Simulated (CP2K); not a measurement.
**Core excitations of 2-cyanofuran**

Wanted: line positions and strengths at the C K edge of 2-cyanofuran.

Calculated with CP2K 2026.2; linear-response TDDFT with core-valence separation, all-electron GAPW.

**1. The starting structure**

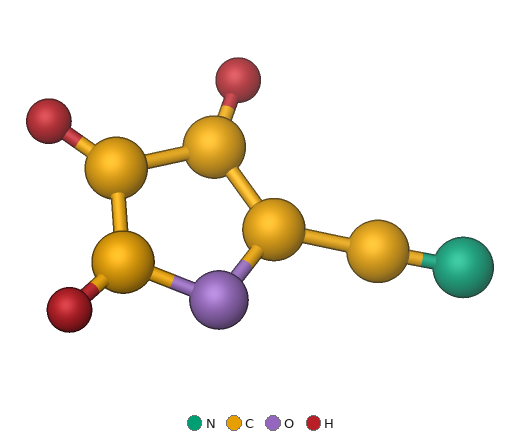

The cell as given, tilted (nitrogen teal, carbon orange, oxygen purple, hydrogen red).

Bond lengths: N1–C2 1.161 Å, C2–C3 1.419 Å, C3–C4 1.377 Å, C4–C5 1.418 Å, C5–C6 1.377 Å, C3–O7 1.361 Å, C6–O7 1.360 Å, C4–H8 1.081 Å, C5–H9 1.082 Å, C6–H10 1.082 Å. Angles: N1–C2–C3 178.7°, C2–C3–C4 131.7°, C2–C3–O7 117.7°, C4–C3–O7 110.6°, C3–C4–C5 106.0°, C3–C4–H8 126.4°, C5–C4–H8 127.6°, C4–C5–C6 106.3°, C4–C5–H9 127.7°, C6–C5–H9 126.1°, C5–C6–O7 110.5°, C5–C6–H10 133.9°, O7–C6–H10 115.6°, C3–O7–C6 106.6°.

**2. Geometry**

The start structure is a rough guess, built from the bonding pattern.

Contents of run.inp:

```
&GLOBAL
  PROJECT mol
  RUN_TYPE GEO_OPT
  PRINT_LEVEL LOW
  PREFERRED_DIAG_LIBRARY SCALAPACK
&END GLOBAL
&MOTION
  &GEO_OPT
    OPTIMIZER BFGS
    MAX_ITER 60
    MAX_FORCE 6.0E-4
    MAX_DR 6.0E-3
    RMS_DR 3.0E-3
  &END GEO_OPT
&END MOTION
&FORCE_EVAL
  &DFT
    BASIS_SET_FILE_NAME BASIS_MOLOPT_UZH
    POTENTIAL_FILE_NAME POTENTIAL_UZH
    CHARGE 0
    &MGRID
      CUTOFF 320
      REL_CUTOFF 40
    &END MGRID
    &SCF
      EPS_SCF 1.0E-6
      MAX_SCF 60
    &END SCF
    &XC
      &XC_FUNCTIONAL PBE
      &END XC_FUNCTIONAL
    &END XC
  &END DFT
  &SUBSYS
    &CELL
      ABC 13 13 13
      PERIODIC XYZ
    &END CELL
    &TOPOLOGY
      &CENTER_COORDINATES
      &END CENTER_COORDINATES
    &END TOPOLOGY
    &COORD
      N     3.330800   -0.625800    0.241600
      C     2.186200   -0.444800    0.166100
      C     0.793000   -0.192600    0.067100
      C     0.088700    0.957600   -0.208300
      C    -1.281600    0.594500   -0.170900
      C    -1.316300   -0.749600    0.124200
      O    -0.055400   -1.237300    0.271000
      H     0.507500    1.934000   -0.410400
      H    -2.139000    1.232200   -0.338200
      H    -2.113800   -1.468200    0.257800
    &END COORD
    &KIND N
      BASIS_SET TZV2P-MOLOPT-PBE-GTH-q5
      POTENTIAL GTH-PBE-q5
    &END KIND
    &KIND C
      BASIS_SET TZV2P-MOLOPT-PBE-GTH-q4
      POTENTIAL GTH-PBE-q4
    &END KIND
    &KIND O
      BASIS_SET TZV2P-MOLOPT-PBE-GTH-q6
      POTENTIAL GTH-PBE-q6
    &END KIND
    &KIND H
      BASIS_SET TZV2P-MOLOPT-PBE-GTH-q1
      POTENTIAL GTH-PBE-q1
    &END KIND
  &END SUBSYS
&END FORCE_EVAL
```

Run with:

```bash
$ OMP_NUM_THREADS=2 cp2k.psmp -i run.inp -o run.out
```

Numbers of over 12 decimals in the logs are rounded to 6 here.

What it wrote:

```text
 [... set-up and first SCF ...]
    20 DIIS/Diag.  0.59E-06    1.2     0.00000053       -56.1293085247 -2.13E-12
  *** SCF run converged in    20 steps ***
  Electronic density on regular grids:        -34.0000000007       -0.0000000007
  Core density on regular grids:               33.9999999978       -0.0000000022
  Total charge density on r-space grids:       -0.0000000029
  Total charge density g-space grids:          -0.0000000029
  Overlap energy of the core charge distribution:               8.34726e-06
[...]
Total charge density on r-space grids:        0.0000000532
  Total charge density g-space grids:           0.0000000532
  Overlap energy of the core charge distribution:               7.46428e-06
  Self energy of the core charge distribution:               -137.266672
  Core Hamiltonian energy:                                     41.205549
  Hartree energy:                                              55.592599
  Exchange-correlation energy:                                -15.661602
  Total energy:                                               -56.130119
 ENERGY| Total FORCE_EVAL ( QS ) energy [hartree]            -56.130119
```

The job ended after 3.5 min (2 threads of Arm Neoverse V2, shared host; peak memory 1.1 GiB).

The optimisation converged. Bond lengths (Å): N1–C2 1.168, C2–C3 1.409, C3–C4 1.376, C3–O7 1.382, C4–C5 1.425, C5–C6 1.369, C6–O7 1.367, C–H 1.083.

**3. C K edge, PBEh(45%), aug-cc-pVDZ**

One atom of each bonding pattern is excited: C2 (bonded to C and N), C3 (bonded to 2 C and O), C4 (bonded to 2 C and H), C5 (bonded to 2 C and H) and C6 (bonded to C, O and H).

Contents of run.inp:

```
&GLOBAL
  PROJECT mol
  RUN_TYPE ENERGY
  PRINT_LEVEL LOW
  PREFERRED_DIAG_LIBRARY SCALAPACK
&END GLOBAL
&FORCE_EVAL
  &DFT
    BASIS_SET_FILE_NAME EMSL_BASIS_SETS
    POTENTIAL_FILE_NAME POTENTIAL
    AUTO_BASIS RI_XAS MEDIUM
    CHARGE 0
    &MGRID
      CUTOFF 300
      REL_CUTOFF 50
      NGRIDS 5
    &END MGRID
    &QS
      METHOD GAPW
    &END QS
    &POISSON
      PERIODIC NONE
      PSOLVER WAVELET
    &END POISSON
    &SCF
      SCF_GUESS ATOMIC
      EPS_SCF 1.0E-07
      MAX_SCF 60
    &END SCF
    &XC
      &XC_FUNCTIONAL
        &HYB_GGA_XC_PBEH
          _BETA 0.45
        &END HYB_GGA_XC_PBEH
      &END XC_FUNCTIONAL
      &HF
        FRACTION 0.45
        &MEMORY
          MAX_MEMORY 4800
        &END MEMORY
      &END HF
    &END XC
    &XAS_TDP
      &DONOR_STATES
        DEFINE_EXCITED BY_INDEX
        ATOM_LIST 2 3 4 5 6
        STATE_TYPES 1s 1s 1s 1s 1s
        N_SEARCH 7
        LOCALIZE
      &END DONOR_STATES
      TAMM_DANCOFF T
      N_EXCITED 30
      GRID C 150 200
      &KERNEL
        RI_REGION 3
        &XC_FUNCTIONAL
          &HYB_GGA_XC_PBEH
            _BETA 0.45
          &END HYB_GGA_XC_PBEH
        &END XC_FUNCTIONAL
        &EXACT_EXCHANGE
          FRACTION 0.45
        &END EXACT_EXCHANGE
      &END KERNEL
    &END XAS_TDP
    &LOCALIZE
    &END LOCALIZE
  &END DFT
  &SUBSYS
    &CELL
      ABC 14 14 14
      PERIODIC NONE
    &END CELL
    &TOPOLOGY
      &CENTER_COORDINATES
      &END CENTER_COORDINATES
    &END TOPOLOGY
    &COORD
      N     3.330410   -0.676048    0.206959
      C     2.189108   -0.433791    0.153096
      C     0.807946   -0.164295    0.075142
      C     0.081580    0.969923   -0.208559
      C    -1.290313    0.586767   -0.167932
      C    -1.311354   -0.747959    0.137519
      O    -0.042277   -1.232337    0.293328
      H     0.492507    1.950591   -0.419808
      H    -2.152564    1.219530   -0.345584
      H    -2.105044   -1.472382    0.275840
    &END COORD
    &KIND N
      BASIS_SET aug-cc-pVDZ
      POTENTIAL ALL
    &END KIND
    &KIND C
      BASIS_SET aug-cc-pVDZ
      POTENTIAL ALL
    &END KIND
    &KIND O
      BASIS_SET aug-cc-pVDZ
      POTENTIAL ALL
    &END KIND
    &KIND H
      BASIS_SET aug-cc-pVDZ
      POTENTIAL ALL
    &END KIND
  &END SUBSYS
&END FORCE_EVAL
```

What it wrote:

```text
[banner, memory and clock lines left out]
 [... set-up lines ...]
 [... banner ...]
 TOTAL NUMBERS AND MAXIMUM NUMBERS
  Total number of            - Atomic kinds:                                   4
                             - Atoms:                                         10
                             - Shell sets:                                    71
                             - Shells:                                        78
                             - Primitive Cartesian functions:                140
                             - Cartesian basis functions:                    202
                             - Spherical basis functions:                    188
  Maximum angular momentum of the orbital basis functions:                     2
 SCF PARAMETERS         Density guess:                                    ATOMIC
                        max_scf:                                              60
                        max_scf_history:                                       0
                        max_diis:                                              4
                        eps_scf:                                        1.00E-07
                        eps_scf_history:                                0.00E+00
                        eps_diis:                                       1.00E-01
                        eps_eigval:                                     1.00E-05
                        level_shift [a.u.]:                             0.000000
                        Mixing method:                           DIRECT_P_MIXING
                        No outer SCF
 Extrapolation method: initial_guess
 Number of electrons:                                                         48
 Number of occupied orbitals:                                                 24
 Number of molecular orbitals:                                                24
 Number of orbital functions:                                                188
 Number of independent orbital functions:                                    188
 SCF WAVEFUNCTION OPTIMIZATION
  Step     Update method      Time    Convergence         Total energy    Change
     1 P_Mix/Diag. 0.40E+00   14.6     2.77252565      -323.9753058345 -3.24E+02
     2 P_Mix/Diag. 0.40E+00    3.5     1.89569801      -322.9263184939  1.05E+00
     3 P_Mix/Diag. 0.40E+00    3.3     0.93983629      -322.4453578200  4.81E-01
     4 P_Mix/Diag. 0.40E+00    3.2     0.56921434      -322.2123005937  2.33E-01
     5 P_Mix/Diag. 0.40E+00    3.3     0.31904455      -322.0930701418  1.19E-01
     6 P_Mix/Diag. 0.40E+00    3.3     0.18472340      -322.0291853674  6.39E-02
     7 P_Mix/Diag. 0.40E+00    3.3     0.10537762      -321.9937066087  3.55E-02
     8 P_Mix/Diag. 0.40E+00    3.3     0.05992884      -321.9734873705  2.02E-02
     9 DIIS/Diag.  0.20E-02    3.3     0.04631648      -321.9617582723  1.17E-02
    10 DIIS/Diag.  0.23E-03    3.3     0.00047137      -321.9447864537  1.70E-02
    11 DIIS/Diag.  0.20E-03    3.4     0.00076699      -321.9447865278 -7.41E-08
    12 DIIS/Diag.  0.34E-03    3.3     0.00024016      -321.9447865377 -9.82E-09
    13 DIIS/Diag.  0.85E-04    3.3     0.00003739      -321.9447865944 -5.67E-08
    14 DIIS/Diag.  0.19E-04    3.3     0.00001744      -321.9447865964 -2.06E-09
    15 DIIS/Diag.  0.25E-05    3.3     0.00000312      -321.9447865966 -1.31E-10
    16 DIIS/Diag.  0.17E-05    3.3     0.00000112      -321.9447865966 -6.93E-12
    17 DIIS/Diag.  0.86E-06    3.3     0.00000051      -321.9447865966 -3.13E-12
    18 DIIS/Diag.  0.30E-06    3.3     0.00000026      -321.9447865966 -5.68E-13
    19 DIIS/Diag.  0.57E-06    3.3     0.00000051      -321.9447865966 -5.68E-14
    20 DIIS/Diag.  0.13E-06    3.2     0.00000007      -321.9447865966 -1.14E-13
  *** SCF run converged in    20 steps ***
  Electronic density on regular grids:        -34.9934078238       13.0065921762
  Core density on regular grids:               48.0000000000       -0.0000000000
  Hard and soft densities (Lebedev):         -241.4002874823     -228.3936948067
  Total Rho_soft + Rho1_hard - Rho1_soft      -48.0000004994
  Total charge density (r-space):              -0.0000004994
  Total Rho_soft + Rho0_soft (g-space):        -0.0000005702
  Overlap energy of the core charge distribution:               2.98223e-05
  Self energy of the core charge distribution:               -270.504852
  Core Hamiltonian energy:                                    -49.505111
  Hartree energy:                                              99.085571
  Exchange-correlation energy:                                 -9.623819
  Hartree-Fock Exchange energy:                               -18.760787
  GAPW| Exc from hard and soft atomic rho1:                   -14.877721
  GAPW| local Eh = 1 center integrals:                        -57.758099
  Total energy:                                              -321.944787
  !===========================================================================!
  !                              XAS TDP                                      !
  !    Starting TDDFPT driven X-rays absorption spectroscopy calculations     !
  !===========================================================================!
  # Create and initialize the XAS_TDP environment
 LOCALIZE| The spread relative to a set of orbitals is computed
[...]
[... set-up lines ...]
  XAS_TDP| Exact Exchange Kernel: Yes
  EXACT_EXCHANGE| Scale: 0.450
  EXACT_EXCHANGE| Potential : Coulomb
  EXACT_EXCHANGE| EPS_SCREENING: 1.0E-08
  XAS_TDP| Overlap matrix occupation:  1.00
  # Localizing core orbitals for better identification
    Spread Functional     sum_in -w_i ln(|z_in|^2)    sum_in w_i(1-|z_in|^2)
                          sum_in w_i(1-|z_in|^2)/n
    Initial Spread (Berry) :                 0.6280741465        0.6275224436
                                             0.0896460634
    Localization by iterative Jacobi rotation
    Localization  for spin   1 converged in      2 iterations
    Spread Functional     sum_in -w_i ln(|z_in|^2)    sum_in w_i(1-|z_in|^2)
                          sum_in w_i(1-|z_in|^2)/n
    Total Spread (Berry) :                   0.6166499443        0.6161204808
                                             0.0880172115
  # Diagonalize localized MOs wrt the KS matrix in the subspace of each excited
    atom for better donor state identification.
  # Assign the relevant subset of the    7  lowest energy MOs to excited atoms
                    Associated    Associated        Distance to   MO spread (Ang^2)
  Spin  MO index    atom index     atom kind    MO center (Ang)   -w_i ln(|z_ij|^2)
     1         3             3             C          1.124E-04           2.757E-02
     1         4             6             C          1.386E-04           2.756E-02
     1         5             2             C          3.204E-06           2.759E-02
     1         6             4             C          3.501E-05           2.757E-02
     1         7             5             C          2.673E-05           2.757E-02
  # Integrating the xc kernel on the atomic grids ...
      Excited atom, natoms in RI_REGION:
                 2                    6
                 3                    8
                 4                    8
                 5                    8
                 6                    7
  # Computing the RI 3-center Coulomb integrals ...
  # Computing the RI 3-center Exchange integrals for batch    1(/   3) of 2 atoms of kind: C
  # Start of calculations for donor state of type 1s for atom   4 of kind C
    The following localized MO(s) have been associated with the donor state(s)
    based on the overlap with the components of a minimal STO basis:
                                             Spin   MO index     overlap(sum)
                                                1          6          0.97952
    The next best overlap for spin 1 is 0.00000 for MO with index    1
    Mulliken population analysis retricted to the associated MO(s) yields:
                                                  Spin  MO index     charge
                                                     1         6      0.978
    Calculations done:
    First singlet XAS excitation energy (eV):                281.470326
  # Start of calculations for donor state of type 1s for atom   5 of kind C
    The following localized MO(s) have been associated with the donor state(s)
    based on the overlap with the components of a minimal STO basis:
                                             Spin   MO index     overlap(sum)
                                                1          7          0.98093
    The next best overlap for spin 1 is 0.00000 for MO with index    1
    Mulliken population analysis retricted to the associated MO(s) yields:
                                                  Spin  MO index     charge
                                                     1         7      0.980
    Calculations done:
    First singlet XAS excitation energy (eV):                282.093633
  # Computing the RI 3-center Exchange integrals for batch    2(/   3) of 1 atoms of kind: C
  # Start of calculations for donor state of type 1s for atom   6 of kind C
    The following localized MO(s) have been associated with the donor state(s)
    based on the overlap with the components of a minimal STO basis:
                                             Spin   MO index     overlap(sum)
                                                1          4          0.98658
    The next best overlap for spin 1 is 0.00000 for MO with index    1
    Mulliken population analysis retricted to the associated MO(s) yields:
                                                  Spin  MO index     charge
                                                     1         4      0.986
    Calculations done:
    First singlet XAS excitation energy (eV):                282.464215
  # Computing the RI 3-center Exchange integrals for batch    3(/   3) of 2 atoms of kind: C
  # Start of calculations for donor state of type 1s for atom   2 of kind C
    The following localized MO(s) have been associated with the donor state(s)
    based on the overlap with the components of a minimal STO basis:
                                             Spin   MO index     overlap(sum)
                                                1          5          0.99732
    The next best overlap for spin 1 is 0.00000 for MO with index    1
    Mulliken population analysis retricted to the associated MO(s) yields:
                                                  Spin  MO index     charge
                                                     1         5      0.998
    Calculations done:
    First singlet XAS excitation energy (eV):                282.119318
  # Start of calculations for donor state of type 1s for atom   3 of kind C
    The following localized MO(s) have been associated with the donor state(s)
    based on the overlap with the components of a minimal STO basis:
                                             Spin   MO index     overlap(sum)
                                                1          3          0.98691
    The next best overlap for spin 1 is 0.00000 for MO with index    1
    Mulliken population analysis retricted to the associated MO(s) yields:
                                                  Spin  MO index     charge
                                                     1         3      0.986
    Calculations done:
    First singlet XAS excitation energy (eV):                283.113136
  !===========================================================================!
  !     End of TDDFPT driven X-rays absorption spectroscopy calculations      !
  !===========================================================================!
 ENERGY| Total FORCE_EVAL ( QS ) energy [hartree]           -321.944787
```

The job ended after 1.7 min (2 threads; peak memory 2.2 GiB).

188 basis functions. The leading line of an atom is its first one with 35 % of the strongest within 2.5 eV of its lowest line over the strength cut. The first lines with a strength over 0.0015, states within 0.01 eV together:

```
                     atom  energy (eV)  states  strength, one atom
   C2 (bonded to C and N)       282.12       1              0.0361
                                282.21       1              0.0500
                                285.94       1              0.0230
                                287.10       1              0.0018
                                287.32       1              0.0040
                                287.43       1              0.0069
                                287.82       1              0.0017
 C3 (bonded to 2 C and O)       283.11       1              0.0386
                                285.45       1              0.0185
                                287.15       1              0.0036
                                287.85       1              0.0198
                                287.92       1              0.0025
                                288.38       1              0.0045
                                288.86       1              0.0051
 C4 (bonded to 2 C and H)       281.47       1              0.0481
                                284.73       1              0.0072
                                285.00       1              0.0113
                                285.40       1              0.0023
                                286.06       1              0.0037
                                286.56       1              0.0021
                                286.58       1              0.0034
 C5 (bonded to 2 C and H)       282.09       1              0.0411
                                283.32       1              0.0139
                                284.61       1              0.0106
                                285.64       1              0.0020
                                285.70       1              0.0027
                                285.81       1              0.0027
                                286.20       1              0.0023
C6 (bonded to C, O and H)       282.46       1              0.0539
                                286.09       1              0.0205
                                286.14       1              0.0045
                                286.50       1              0.0135
                                287.21       1              0.0040
                                287.73       1              0.0035
                                287.78       1              0.0057
```

On this uncorrected scale the thresholds (GW2X ionisation energy less its shift, from the run below) lie at C2 287.6, C3 288.9, C4 287.2, C5 286.9 and C6 288.4 eV; lines above them are discretised continuum.

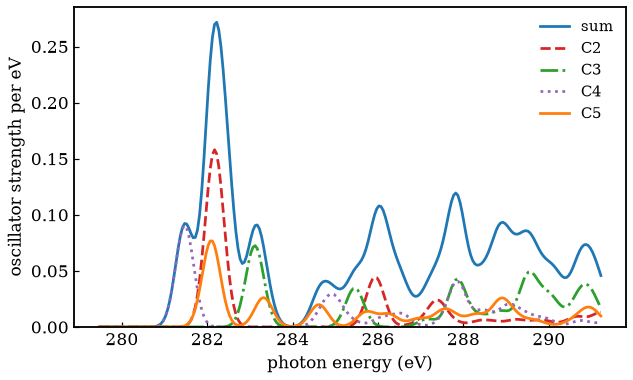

The C K spectrum of all atoms, Gaussian full width 0.5 eV.

[end of part 1 of 3]

[Banner, clock and machine lines of the logs are left out without a mark of their own.]

[Logs are printed without paths, hosts, clocks, repeated set-up lines and the standing remarks that a program may print on its own settings, such as how far it seeks lower states.]

[Hosts, paths, dates, database ids (printed as entryN), source tags and the programs' standing remarks are cut or masked in the printed files.]
